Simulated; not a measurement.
## Changing one interface of Au/MgO/Ag

The clean Au/MgO/Ag junction against two with a changed interface. The lower electrode is Au fcc(111), the upper one Ag fcc(111); the barrier is MgO rock salt(111) (O and Mg faces). In the first transport cell, after relaxation, the nearest pair of electrode and barrier is Au–O at 2.10 Å, along the normal, at the lower face and Ag–Mg at 2.68 Å, along the normal, at the upper one. Added layers are forced onto the same net, whatever their own spacing. All share a net of side 3.005 Å, which strains the lower electrode by +2.2 %, the upper one by +2.4 % and the barrier by +0.0 %, against typed lattice constants near PBE's. The first steps treat the bulk electrodes alone.

Method: PBE DFT, plane waves, PAW files, in the first sound run; inputs show where later runs differ.

## Step 1: The structure

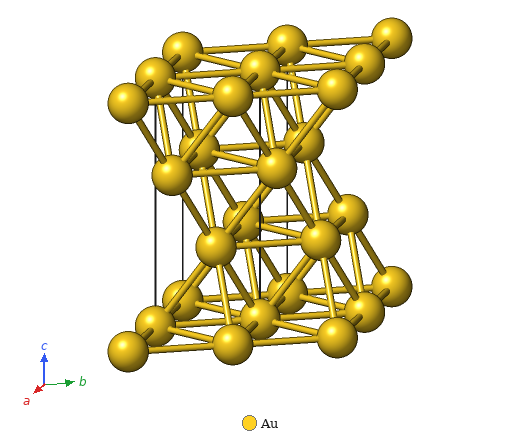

Start, viewed slightly off an axis; gold yellow. 2×2×1 cells are drawn. Some periodic images of atoms are drawn too.

## Step 2: Layer spacing of the electrode, electrode Au fcc(111)

The electrode is held to the junction's net and relaxed along the normal; its spacing is used for the ideal lead layers.

Input file input.yaml:

```yaml
crystal:
  lattice:
    - [3.005, 0.0, 0.0]
    - [-1.5025, 2.6024063384, 0.0]
    - [0.0, 0.0, 7.0965616372]
  atoms:
    - { symbol: Au, position: [0.0, 0.0, 0.0] }
    - { symbol: Au, position: [0.3333333333, 0.6666666667, 0.3333333333] }
    - { symbol: Au, position: [0.6666666667, 0.3333333333, 0.6666666667] }
kpoints:
  mp_grid: { grid: [18, 18, 4] }
scf:
  occupations: { method: fermi_dirac, width: 0.1 }
  max_iter: 150
hamiltonian:
  xc: pbe
relax:
  f_tol: 0.01
  max_steps: 40
  cell: { fix: [a, b, angles] }
```

Launch:

```sh
$ dft run input.yaml --threads 4 --pin off --max-ram 12288MiB --backend cpu --events-out ev --progress --plain --runs-dir out
```

Numbers of over 12 decimals in the logs are rounded to 6 here.

What it wrote:

```text
Engine: dft, aarch64-unknown-linux-gnu
Pseudopotentials: kind: paw
Pseudopotential: Au, paw, valence charge 19, recommended cutoff 420 eV (normal), Au.paw
Functional definition: PBE
  parameter kappa = 0.804
  parameter beta = 0.066725
  exchange = pbe_x(kappa = kappa, mu = beta*pi^2/3)
  correlation = pbe_c(beta = beta)
Crystal: 3 atoms, lattice volume = 55.497 Å³
Basis set: ecut = 420 eV, 1043 PW (Γ), exchange–correlation on 48×48×96 points (8 copies of the dense FFT grid, shifted against one another)
Bands: 35, of which v1, the nominal top of the filled ones, is band 29 counted from 1 (28 counted from 0)
Symmetry: 36 space group operations
Space group: R-3m (ITA 166), of the structure as read, at distance tolerance 3.8e-5 Å
k-points: 138 of 1296
Non-local potential: Au, projectors of the file, l = 0: 3, l = 1: 2, l = 2: 2, l = 3: 1
PAW form: soft (Blöchl's): semilocal exchange-correlation on the pseudo side does not see the compensation charge
PAW one-centre angular grid: Au, 590 points (default); XC on 64 Gauss nodes
Initial density: superposition of atomic densities (neutral atoms: chi_scale 0, normalization atom), corrected by the library's trained network
Initial wavefunctions: pseudopotential atomic-orbital guess
Functional: x = pbe(κ = 0.804, μ = 0.219515), c = pbe(β = 0.066725)
SCF iter   1: F=—  HF=-39447.971594 eV  |F-HF|=—  |Δ(HF+E_count)|=         —  Δρ=1.43e-3  dr2=1.94e-4  ethr=1.77e-3  ⟨swp⟩=5.6  Hψ=16509  notcnv=0  defer=37
preconditioner: auto → Kerker (q_TF=auto, 2.740 Å⁻¹)  [metal: Δε(μ)=0.005 eV  Ē_g=10.696 eV  σ=0.100 eV  W_gap=0.01  n_scr=24 (ndim 8)  ℏωp=28.6 eV  f_vac=0.000  D(μ)=0.85/eV (n_scr^D=2)]
SCF iter   2: F=—  HF=-39447.973698 eV  |F-HF|=—  |Δ(HF+E_count)|=   2.10e-3  Δρ=8.05e-4  dr2=6.82e-5  ethr=3.40e-7  ⟨swp⟩=3.0  Hψ=11162  notcnv=0  defer=43
SCF iter   3: F=—  HF=-39447.973899 eV  |F-HF|=—  |Δ(HF+E_count)|=   2.01e-4  Δρ=8.29e-5  dr2=2.31e-6  ethr=1.20e-7  ⟨swp⟩=2.0  Hψ=6980  notcnv=0  defer=43
SCF iter   4: F=—  HF=-39447.973900 eV  |F-HF|=—  |Δ(HF+E_count)|=   1.12e-6  Δρ=3.01e-5  dr2=3.62e-7  ethr=4.06e-9  ⟨swp⟩=2.1  Hψ=6665  notcnv=0  defer=43
iter 5 did not close the SCF: its close was put off for the readings that it lacked (scf_convergence_deferred on its scf_iter line)
SCF iter   5: F=-39447.973900 eV  HF=-39447.973900 eV  |F-HF|=6.23e-9  |Δ(HF+E_count)|=   1.30e-7  Δρ=6.73e-6  dr2=2.11e-8  ethr=6.34e-10  ⟨swp⟩=1.0  Hψ=4682  notcnv=0  defer=43
SCF iter   6: F=-39447.973900 eV  HF=-39447.973900 eV  |F-HF|=5.17e-10  |Δ(HF+E_count)|=   7.73e-9  Δρ=9.70e-7  dr2=1.52e-10  ethr=3.70e-11  ⟨swp⟩=2.0  Hψ=14087  notcnv=0
SCF 1 converged in 6 iterations: F = -39447.973900 eV  dr2 = 1.52e-10
  greatest PAW one-centre occupation: 1.000 electrons in one spin orbital (limit 2), on the Au atom at site 2 (counted from 0), in its partial waves of l = 0
relax step   1: F+E_penalty+E_count = -39447.97390002 eV  Δ(F+E_penalty+E_count) = +0.000e0 eV  max|allowed force component| = 9.162e-27 eV/Å  Δτ_max = 0.0000 Å  P = -3.513 GPa  Ω = 55.497 Å³  fix = [a, b, alpha, beta, gamma]  reactions: a -3.890, b -3.890 GPa  (6 SCF iters, dr2 threshold 1.00e-7 eV, accepted)
Crystal: 3 atoms, lattice volume = 54.162 Å³
Basis set: ecut = 420 eV, 1031 PW (Γ), exchange–correlation on 48×48×96 points (8 copies of the dense FFT grid, shifted against one another)
Initial density: handed on by an earlier stage of this run
Initial wavefunctions: those handed on with the density
iter 1 solved again at ethr=3.99e-6 eV; its pass at ethr=3.10e-3 eV (dr2=2.28e-3 eV) is discarded
SCF iter   1: F=—  HF=-39447.980162 eV  |F-HF|=—  |Δ(HF+E_count)|=         —  Δρ=2.47e-3  dr2=2.26e-3  ethr=3.99e-6  ⟨swp⟩=1.3  Hψ=25031  notcnv=0
preconditioner: auto → Kerker (q_TF=auto, 2.752 Å⁻¹)  [metal: Δε(μ)=0.050 eV  Ē_g=10.879 eV  σ=0.100 eV  W_gap=0.12  n_scr=24 (ndim 8)  ℏωp=29.0 eV  f_vac=0.000  D(μ)=0.79/eV (n_scr^D=2)]
SCF iter   2: F=—  HF=-39447.979716 eV  |F-HF|=—  |Δ(HF+E_count)|=   4.46e-4  Δρ=1.32e-3  dr2=5.48e-4  ethr=3.96e-6  ⟨swp⟩=1.0  Hψ=4830  notcnv=0
SCF iter   3: F=—  HF=-39447.979608 eV  |F-HF|=—  |Δ(HF+E_count)|=   1.08e-4  Δρ=2.31e-4  dr2=1.56e-5  ethr=9.61e-7  ⟨swp⟩=2.5  Hψ=6833  notcnv=0
SCF iter   4: F=—  HF=-39447.979609 eV  |F-HF|=—  |Δ(HF+E_count)|=   1.36e-6  Δρ=4.84e-5  dr2=5.87e-7  ethr=2.74e-8  ⟨swp⟩=2.2  Hψ=7300  notcnv=0
SCF iter   5: F=-39447.979610 eV  HF=-39447.979610 eV  |F-HF|=1.31e-8  |Δ(HF+E_count)|=   3.39e-7  Δρ=1.03e-5  dr2=6.22e-8  ethr=5.26e-10  ⟨swp⟩=4.0  Hψ=15312  notcnv=0
SCF 2 converged in 5 iterations: F = -39447.979610 eV  dr2 = 6.22e-8
relax step   2: F+E_penalty+E_count = -39447.97960972 eV  Δ(F+E_penalty+E_count) = -5.710e-3 eV  max|allowed force component| = 6.656e-27 eV/Å  Δτ_max = 0.0000 Å  P = -0.088 GPa  Ω = 54.162 Å³  energy of the carried Pulay correction = +4.331e-4 eV  fix = [a, b, alpha, beta, gamma]  reactions: a -0.963, b -0.963 GPa  (5 SCF iters, dr2 threshold 3.00e-7 eV, accepted)
Crystal: 3 atoms, lattice volume = 54.664 Å³
iter 1 solved again at ethr=4.76e-7 eV; its pass at ethr=3.10e-3 eV (dr2=2.71e-4 eV) is discarded
SCF iter   1: F=—  HF=-39447.981913 eV  |F-HF|=—  |Δ(HF+E_count)|=         —  Δρ=9.36e-4  dr2=3.18e-4  ethr=4.76e-7  ⟨swp⟩=2.4  Hψ=24741  notcnv=0
preconditioner: auto → Kerker (q_TF=auto, 2.747 Å⁻¹)  [metal: Δε(μ)=0.041 eV  Ē_g=10.816 eV  σ=0.100 eV  W_gap=0.10  n_scr=24 (ndim 8)  ℏωp=28.9 eV  f_vac=0.000  D(μ)=0.80/eV (n_scr^D=2)]
SCF iter   2: F=—  HF=-39447.981851 eV  |F-HF|=—  |Δ(HF+E_count)|=   6.14e-5  Δρ=5.04e-4  dr2=8.01e-5  ethr=4.76e-7  ⟨swp⟩=1.7  Hψ=6282  notcnv=0
SCF iter   3: F=—  HF=-39447.981821 eV  |F-HF|=—  |Δ(HF+E_count)|=   3.04e-5  Δρ=8.32e-5  dr2=1.88e-6  ethr=1.40e-7  ⟨swp⟩=2.3  Hψ=6703  notcnv=0
SCF iter   4: F=-39447.981821 eV  HF=-39447.981821 eV  |F-HF|=3.75e-8  |Δ(HF+E_count)|=   6.57e-7  Δρ=1.55e-5  dr2=5.82e-8  ethr=5.26e-10  ⟨swp⟩=4.0  Hψ=15616  notcnv=0
SCF 3 converged in 4 iterations: F = -39447.981821 eV  dr2 = 5.82e-8
relax step   3: F+E_penalty+E_count = -39447.98182140 eV  Δ(F+E_penalty+E_count) = -2.212e-3 eV  max|allowed force component| = 8.635e-27 eV/Å  Δτ_max = 0.0000 Å  P = -1.465 GPa  Ω = 54.664 Å³  energy of the carried Pulay correction = +2.690e-4 eV  fix = [a, b, alpha, beta, gamma]  reactions: a -2.137, b -2.137 GPa  (4 SCF iters, dr2 threshold 3.00e-7 eV, accepted)
[...]
relax step   4: F+E_penalty+E_count = -39447.98184589 eV  Δ(F+E_penalty+E_count) = -2.449e-5 eV  max|allowed force component| = 1.387e-27 eV/Å  Δτ_max = 0.0000 Å  P = -1.375 GPa  Ω = 54.630 Å³  energy of the carried Pulay correction = +2.801e-4 eV  fix = [a, b, alpha, beta, gamma]  reactions: a -2.060, b -2.060 GPa  (3 SCF iters, dr2 threshold 3.67e-8 eV, accepted)
Initial wavefunctions: pseudopotential atomic-orbital guess (no wavefunctions were taken with the density)
iter 1 solved again at ethr=2.20e-9 eV; its pass at ethr=3.10e-3 eV (dr2=1.25e-6 eV) is discarded
SCF iter   1: F=—  HF=-39447.981576 eV  |F-HF|=—  |Δ(HF+E_count)|=         —  Δρ=4.79e-5  dr2=2.28e-7  ethr=2.20e-9  ⟨swp⟩=4.1  Hψ=32429  notcnv=0
SCF iter   2: F=—  HF=-39447.981560 eV  |F-HF|=—  |Δ(HF+E_count)|=   1.52e-5  Δρ=2.48e-5  dr2=5.75e-8  ethr=4.00e-10  ⟨swp⟩=2.3  Hψ=8838  notcnv=0
SCF iter   3: F=—  HF=-39447.981561 eV  |F-HF|=—  |Δ(HF+E_count)|=   3.93e-8  Δρ=2.31e-6  dr2=4.87e-10  ethr=1.01e-10  ⟨swp⟩=2.0  Hψ=8537  notcnv=0
SCF iter   4: F=-39447.981561 eV  HF=-39447.981561 eV  |F-HF|=1.46e-11  |Δ(HF+E_count)|=  9.17e-10  Δρ=3.28e-7  dr2=2.71e-11  ethr=1.00e-12  ⟨swp⟩=5.8  Hψ=20372  notcnv=0
SCF 5 converged in 4 iterations: F = -39447.981561 eV  dr2 = 2.71e-11
relax step   5: F+E_penalty+E_count = -39447.98156051 eV  Δ(F+E_penalty+E_count) = +2.854e-4 eV  max|allowed force component| = 3.062e-29 eV/Å  Δτ_max = 0.0000 Å  P = -1.373 GPa  Ω = 54.630 Å³  fix = [a, b, alpha, beta, gamma]  reactions: a -2.058, b -2.058 GPa  stress off target by 2.01e-3 GPa on what of the cell is left free  SCF on the basis re-selected at this cell (its energy is not comparable with the rows above)  (4 SCF iters)
basis re-selected at this cell: Δ(F+E_penalty+E_count) = +2.854e-4 eV, ΔP = +0.002 GPa vs the last step (what re-selecting the basis moved, of the pressure what is left beyond the Pulay correction that the steps carried, after the strain that the cell walked since its last selection, with what the two solves' SCF thresholds leave and, on support functions, any second-order correction that the steps lacked; it is no m [...]
SCF converged after 4 iterations
Free energy (F): -39447.981561 eV
Harris-Foulkes:  -39447.981561 eV  (|F-HF|=1.46e-11)
Internal energy: -39447.954489 eV  (E = F + TS)
E sigma→0 (E₀):  -39447.968025 eV
Entropy (-TS):   -0.027071 eV (-9.024 meV/atom)
Fermi energy:    18.883671 eV
--- Per-component energies (eV) ---
  E_band       = -705.938678
  E_kinetic    = 1811.778677
  E_local      = -5413.306511  (includes V_loc(G=0)·N_el)
  E_nonlocal   = 223.177030
  E_hartree    = 2290.560626
  E_xc         = -682.658676
  E_vxc        = -823.819277  (∫ρ·V_xc dr)
  E_paw        = -29120.283260  (= ΣΔE_a)
  E_vpaw       = -1084.893833  (= ΣTr[D̂ρ^β])
  E_aug_tail   = 0.004253  (compensation charges beyond the density's cutoff)
  E_ewald      = -8557.226629
  E_smearing   = -0.027071  (= −TS)
  E_closure    = -0.000000  (closes the sum)
  Σ components = -39447.981561   (vs F -39447.981561, Δ=0.00e0)
--- Forces (eV/Å), atoms counted from 1 ---
  atom   1  Au     0.00000000    -0.00000000    -0.00000000
  atom   2  Au     0.00000000     0.00000000    -0.00000000
  atom   3  Au    -0.00000000    -0.00000000    -0.00000000
  max |Σ_I F_I| component: 2.72e-28 eV/Å
--- Stress (GPa, compression-positive) ---
       -2.058305       0.000000       0.000000
       -0.000000      -2.058305       0.000000
        0.000000       0.000000      -0.002013
  P = ⅓ Tr σ = -1.3729 GPa (-13.729 kbar)
--- Relaxed structure (4 steps of the walk, 4 accepted, 1 SCFs on fresh bases) ---
  F+E_penalty+E_count = -39447.98156051 eV   max|allowed force component| = 3.062e-29 eV/Å   (the final SCF, on the basis selected at the relaxed cell)
  cell:  # Å, volume = 54.6302 Å³
    - [3.005000, 0, 0]
    - [-1.502500, 2.602406, 0]
    - [0, 0, 6.985753]
  atoms:
    - { symbol: Au, position: [0, 0, 0] }
    - { symbol: Au, position: [0.333333, 0.666667, 0.333333] }
    - { symbol: Au, position: [0.666667, 0.333333, 0.666667] }
```

Wall time 9.4 s (4 threads of Arm Neoverse V2, shared host); peak memory 0.49 GiB.

The steps of the relaxation:

```
step  energy less that of the first step (eV)  largest force component (eV/Å)  pressure (GPa)  volume (Å³)
   1                                   0.0000                          0.0000           -3.51        55.50
   2                                  -0.0057                          0.0000           -0.09        54.16
   3                                  -0.0079                          0.0000           -1.47        54.66
   4                                  -0.0079                          0.0000           -1.37        54.63
  5*                                  -0.0077                          0.0000           -1.37        54.63
```

Relaxation steps marked * repeat the geometry before them on a plane-wave basis chosen anew for their cell, so energy and pressure can jump there.

The run keeps the 36 symmetry operations that it works with, so distortions that break them were not tested.

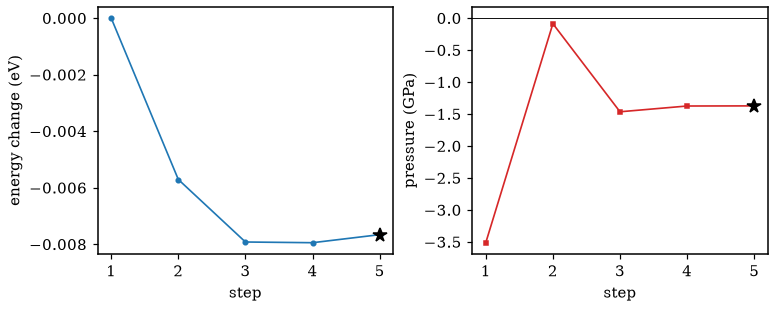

Energy and pressure along the relaxation. Stars mark steps on a basis chosen anew.

```
conventional cell, symmetrised  before  after  change
                         a (Å)   3.005  3.005  +0.0 %
                         b (Å)   3.005  3.005  +0.0 %
                         c (Å)   7.097  6.986  -1.6 %
              volume (Å³/atom)   18.50  18.21  -1.6 %
```

Final coordinates:

```cif
data_structure
_symmetry_space_group_name_H-M 'P 1'
_symmetry_Int_Tables_number 1
_cell_length_a 3.0050
_cell_length_b 3.0050
_cell_length_c 6.9858
_cell_angle_alpha 90.000
_cell_angle_beta 90.000
_cell_angle_gamma 120.000
_cell_volume 54.63
loop_
_atom_site_label
_atom_site_type_symbol
_atom_site_fract_x
_atom_site_fract_y
_atom_site_fract_z
_atom_site_occupancy
Au1 Au 0.00000 0.00000 0.00000 1
Au2 Au 0.33333 0.66667 0.33333 1
Au3 Au 0.66667 0.33333 0.66667 1
```

This step gave:

* free energy: -39447.9816 eV
* Fermi energy: 18.88 eV
* pressure: -1.373 GPa

The cell shrank by 1.6 % in volume.

## Step 3: The strained electrode, electrode Ag fcc(111)

System of this step: Ag. It takes space group R-3m (No. 166, trigonal). Conventional cell: a = 3.005 Å, b = 3.005 Å, c = 7.067 Å, α = 90.00°, β = 90.00°, γ = 120.00°. Ag has 12 Ag at 2.93 to 3.00 Å nearest.

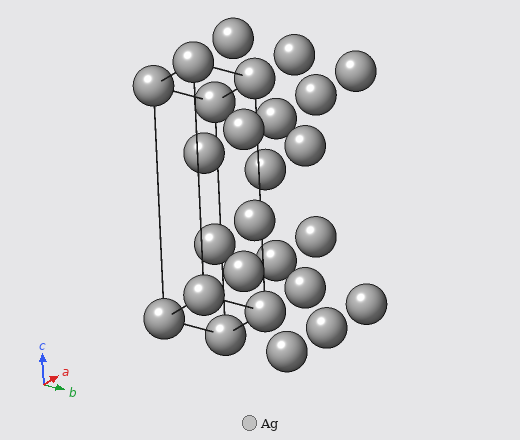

The cell of this step (silver light grey). 2×2×1 cells are drawn. Some periodic images of atoms are drawn too.

The electrode is held to the junction's net and relaxed along the normal; its spacing is used for the ideal lead layers.

input.yaml, the sections that differ from step 2:

```yaml
crystal:
  lattice:
    - [3.005, 0.0, 0.0]
    - [-1.5025, 2.6024063384, 0.0]
    - [0.0, 0.0, 7.0671167735]
  atoms:
    - { symbol: Ag, position: [0.0, 0.0, 0.0] }
    - { symbol: Ag, position: [0.3333333333, 0.6666666667, 0.3333333333] }
    - { symbol: Ag, position: [0.6666666667, 0.3333333333, 0.6666666667] }
# kpoints, scf, hamiltonian, relax: as in step 2
```

What it wrote:

```text
[...]
Crystal: 3 atoms, lattice volume = 55.266 Å³
Basis set: ecut = 420 eV, 1043 PW (Γ), exchange–correlation on 48×48×96 points (8 copies of the dense FFT grid, shifted against one another)
Bands: 35, of which v1, the nominal top of the filled ones, is band 29 counted from 1 (28 counted from 0)
Symmetry: 36 space group operations
[...]
k-points: 138 of 1296
[...]
SCF iter   1: F=—  HF=-22771.645567 eV  |F-HF|=—  |Δ(HF+E_count)|=         —  Δρ=8.23e-4  dr2=1.20e-4  ethr=1.77e-3  ⟨swp⟩=5.4  Hψ=16228  notcnv=0  defer=36
[...]
SCF iter   6: F=-22771.646728 eV  HF=-22771.646728 eV  |F-HF|=4.37e-11  |Δ(HF+E_count)|=  7.71e-10  Δρ=5.27e-7  dr2=1.13e-10  ethr=6.07e-12  ⟨swp⟩=1.3  Hψ=12744  notcnv=0
SCF 1 converged in 6 iterations: F = -22771.646728 eV  dr2 = 1.13e-10
[...]
relax step   1: F+E_penalty+E_count = -22771.64672849 eV  Δ(F+E_penalty+E_count) = +0.000e0 eV  max|allowed force component| = 1.401e-27 eV/Å  Δτ_max = 0.0000 Å  P = -2.494 GPa  Ω = 55.266 Å³  fix = [a, b, alpha, beta, gamma]  reactions: a -3.411, b -3.411 GPa  (6 SCF iters, dr2 threshold 1.00e-7 eV, accepted)
Crystal: 3 atoms, lattice volume = 54.951 Å³
[...]
SCF iter   4: F=-22771.647367 eV  HF=-22771.647367 eV  |F-HF|=2.18e-9  |Δ(HF+E_count)|=   7.48e-8  Δρ=2.16e-5  dr2=1.32e-7  ethr=5.26e-10  ⟨swp⟩=2.6  Hψ=18733  notcnv=0
SCF 2 converged in 4 iterations: F = -22771.647367 eV  dr2 = 1.32e-7
relax step   2: F+E_penalty+E_count = -22771.64736735 eV  Δ(F+E_penalty+E_count) = -6.389e-4 eV  max|allowed force component| = 3.026e-26 eV/Å  Δτ_max = 0.0000 Å  P = -2.007 GPa  Ω = 54.951 Å³  energy of the carried Pulay correction = +1.233e-4 eV  fix = [a, b, alpha, beta, gamma]  reactions: a -3.081, b -3.081 GPa  (4 SCF iters, dr2 threshold 3.00e-7 eV, accepted)
Crystal: 3 atoms, lattice volume = 55.007 Å³
[...]
SCF iter   4: F=-22771.647370 eV  HF=-22771.647370 eV  |F-HF|=6.69e-10  |Δ(HF+E_count)|=   2.17e-9  Δρ=3.62e-6  dr2=3.26e-9  ethr=8.84e-11  ⟨swp⟩=4.0  Hψ=14533  notcnv=0
SCF 3 converged in 4 iterations: F = -22771.647370 eV  dr2 = 3.26e-9
relax step   3: F+E_penalty+E_count = -22771.64736956 eV  Δ(F+E_penalty+E_count) = -2.211e-6 eV  max|allowed force component| = 1.459e-28 eV/Å  Δτ_max = 0.0000 Å  P = -2.095 GPa  Ω = 55.007 Å³  energy of the carried Pulay correction = +1.014e-4 eV  fix = [a, b, alpha, beta, gamma]  reactions: a -3.141, b -3.141 GPa  (4 SCF iters, dr2 threshold 5.04e-8 eV, accepted)
[...]
SCF iter   4: F=-22771.647271 eV  HF=-22771.647271 eV  |F-HF|=1.09e-11  |Δ(HF+E_count)|=  1.75e-10  Δρ=2.59e-7  dr2=2.05e-11  ethr=1.00e-12  ⟨swp⟩=3.1  Hψ=21692  notcnv=0
SCF 4 converged in 4 iterations: F = -22771.647271 eV  dr2 = 2.05e-11
relax step   4: F+E_penalty+E_count = -22771.64727082 eV  Δ(F+E_penalty+E_count) = +9.874e-5 eV  max|allowed force component| = 2.174e-29 eV/Å  Δτ_max = 0.0000 Å  P = -2.094 GPa  Ω = 55.007 Å³  fix = [a, b, alpha, beta, gamma]  reactions: a -3.141, b -3.141 GPa  stress off target by 9.91e-4 GPa on what of the cell is left free  SCF on the basis re-selected at this cell (its energy is not comparable with the rows above)  (4 SCF iters)
[...]
SCF converged after 4 iterations
Free energy (F): -22771.647271 eV
[...]
Internal energy: -22771.619923 eV  (E = F + TS)
E sigma→0 (E₀):  -22771.633597 eV
Entropy (-TS):   -0.027348 eV (-9.116 meV/atom)
Fermi energy:    15.795166 eV
[...]
--- Stress (GPa, compression-positive) ---
       -3.140508      -0.000000      -0.000000
       -0.000000      -3.140508       0.000000
        0.000000       0.000000      -0.000991
  P = ⅓ Tr σ = -2.0940 GPa (-20.940 kbar)
--- Relaxed structure (3 steps of the walk, 3 accepted, 1 SCFs on fresh bases) ---
[...]
cell:  # Å, volume = 55.0073 Å³
    - [3.005000, 0, 0]
    - [-1.502500, 2.602406, 0]
    - [0, 0, 7.033971]
  atoms:
    - { symbol: Ag, position: [0, 0, 0] }
    - { symbol: Ag, position: [0.333333, 0.666667, 0.333333] }
    - { symbol: Ag, position: [0.666667, 0.333333, 0.666667] }
```

It took 7.1 s on 4 threads; peak memory 0.48 GiB.

The steps of the relaxation:

```
step  energy less that of the first step (eV)  largest force component (eV/Å)  pressure (GPa)  volume (Å³)
   1                                   0.0000                          0.0000           -2.49        55.27
   2                                  -0.0006                          0.0000           -2.01        54.95
   3                                  -0.0006                          0.0000           -2.10        55.01
  4*                                  -0.0005                          0.0000           -2.09        55.01
```

Relaxation steps marked * repeat the geometry before them on a plane-wave basis chosen anew for their cell, so energy and pressure can jump there.

The run keeps the 36 symmetry operations that it works with, so distortions that break them were not tested.

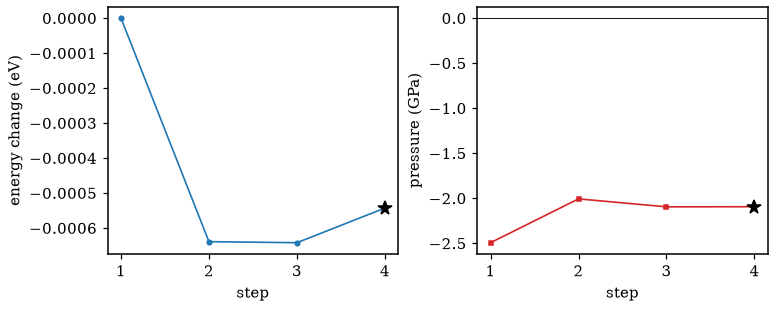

Energy and pressure along the relaxation. Stars mark steps on a basis chosen anew.

```
conventional cell, symmetrised  before  after  change
                         a (Å)   3.005  3.005  +0.0 %
                         b (Å)   3.005  3.005  +0.0 %
                         c (Å)   7.067  7.034  -0.5 %
              volume (Å³/atom)   18.42  18.34  -0.5 %
```

The relaxed structure:

```xyz
3
Lattice="3.0050 0.0000 0.0000 -1.5025 2.6024 0.0000 0.0000 0.0000 7.0340" Properties=species:S:1:pos:R:3 pbc="T T T"
Ag    0.0000    0.0000    0.0000
Ag    0.0000    1.7349    2.3447
Ag    1.5025    0.8675    4.6893
```

This step gave:

```
free energy  : -22771.6473 eV
Fermi energy : 15.80 eV
pressure     : -2.094 GPa
```

The cell shrank by 0.5 % in volume.

(Continued in part 2 of 6.)

[Logs are printed without paths, hosts, clocks, repeated set-up lines and the standing remarks that a program may print on its own settings, such as how far it seeks lower states.]

[Hosts, paths, dates, database ids (printed as entryN), source tags and the programs' standing remarks are cut or masked in the printed files.]
